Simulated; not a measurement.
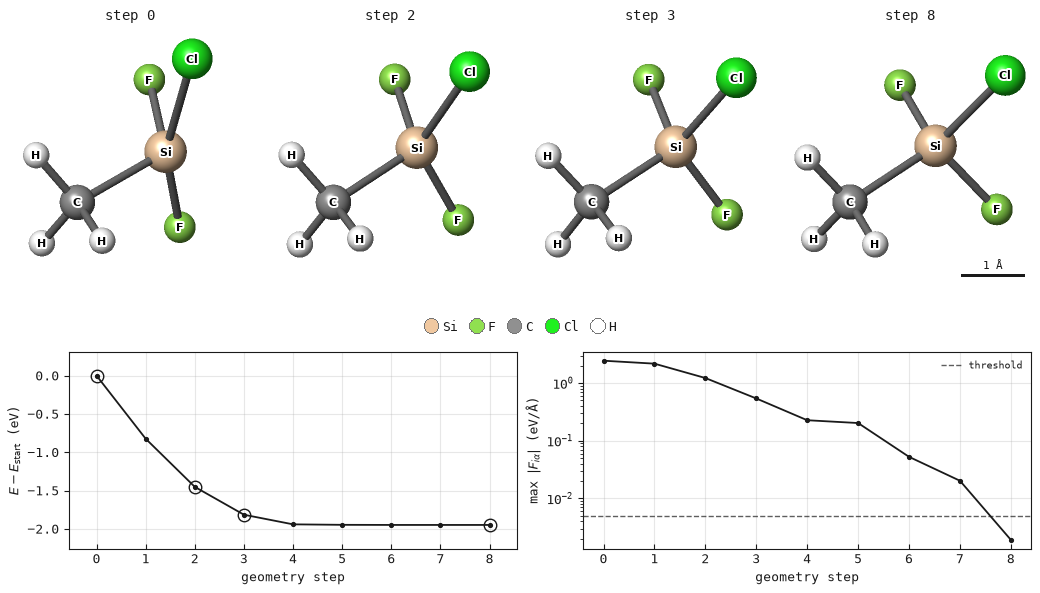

Frames of a relaxation of CH3ClF2Si, marked on the history of the run. The picture is a ball-and-stick view, seen from a free direction.

It is one of the separated products of a reaction.

The calculation used an electronic-structure code, RKS PBE0-D4/def2-TZVP.

Input file:
```yaml
crystal:
  periodic: [false, false, false]
  atoms:
    - {symbol: Si, position_ang: [0.146714, 0.779135, 0.520340]}
    - {symbol: F, position_ang: [1.154820, 2.003898, 0.393289]}
    - {symbol: F, position_ang: [-0.411175, 0.906834, -1.050601]}
    - {symbol: C, position_ang: [-1.492212, 0.970518, 1.352247]}
    - {symbol: Cl, position_ang: [1.180667, -0.014678, 2.333219]}
    - {symbol: H, position_ang: [-1.938107, -0.016556, 1.503498]}
    - {symbol: H, position_ang: [-2.170497, 1.565293, 0.739293]}
    - {symbol: H, position_ang: [-1.370559, 1.424154, 2.335640]}
basis:
  gaussian: {orbitals: def2-TZVP}
hamiltonian: {xc: pbe0, dispersion: d4}
relax: {f_tol: 0.005, max_steps: 200}
```

Run as
```bash
dft run in.yaml --threads 4 --pin off --events-out ev --progress --plain --max-ram 41984MiB --backend cuda --devices 0, --max-vram 37GiB
```

What happens along the run?

Answer. F3 moves most after the best rigid fit: 0.79 Å. Largest moves by element: F 0.79 Å, Cl 0.67 Å, Si 0.19 Å, H 0.16 Å, C 0.12 Å. Among the contacts that change: Si1–Cl5 2.233 → 2.029 Å, Si1–F3 1.672 → 1.582 Å, Si1–C4 1.848 → 1.832 Å, Si1–F2 1.591 → 1.582 Å. Among the angles between lasting bonds that change: F3–Si1–Cl5 160.8° → 107.7°, C4–Si1–Cl5 94.7° → 112.6°, F2–Si1–Cl5 92.6° → 107.7°. Over 8 geometry steps the energy falls by 1.949 eV. Largest force component: 2.4 eV/Å at the start, 0.0019 eV/Å at the end. The run took about 15 s of wall time on a shared GPU. From step 0 to 2: F3 moves most (0.38 Å), energy −1.452 eV. From step 2 to 3: F3 moves most (0.19 Å), energy −0.363 eV. From step 3 to 8: F3 moves most (0.22 Å), energy −0.133 eV.

```json
{"step": "0", "E − E(0), eV": "0.0000", "largest force component, eV/Å": "2.4413"}
{"step": "1", "E − E(0), eV": "-0.8235", "largest force component, eV/Å": "2.1705"}
{"step": "2", "E − E(0), eV": "-1.4518", "largest force component, eV/Å": "1.2234"}
{"step": "3", "E − E(0), eV": "-1.8151", "largest force component, eV/Å": "0.5409"}
{"step": "4", "E − E(0), eV": "-1.9408", "largest force component, eV/Å": "0.2268"}
{"step": "5", "E − E(0), eV": "-1.9470", "largest force component, eV/Å": "0.2027"}
{"step": "6", "E − E(0), eV": "-1.9484", "largest force component, eV/Å": "0.0526"}
{"step": "7", "E − E(0), eV": "-1.9485", "largest force component, eV/Å": "0.0202"}
{"step": "8", "E − E(0), eV": "-1.9485", "largest force component, eV/Å": "0.0019"}
```

Hardware used: one NVIDIA H100 GPU, with 4 threads of AMD EPYC 7R13. The host and GPU were shared, and the program was a development build.
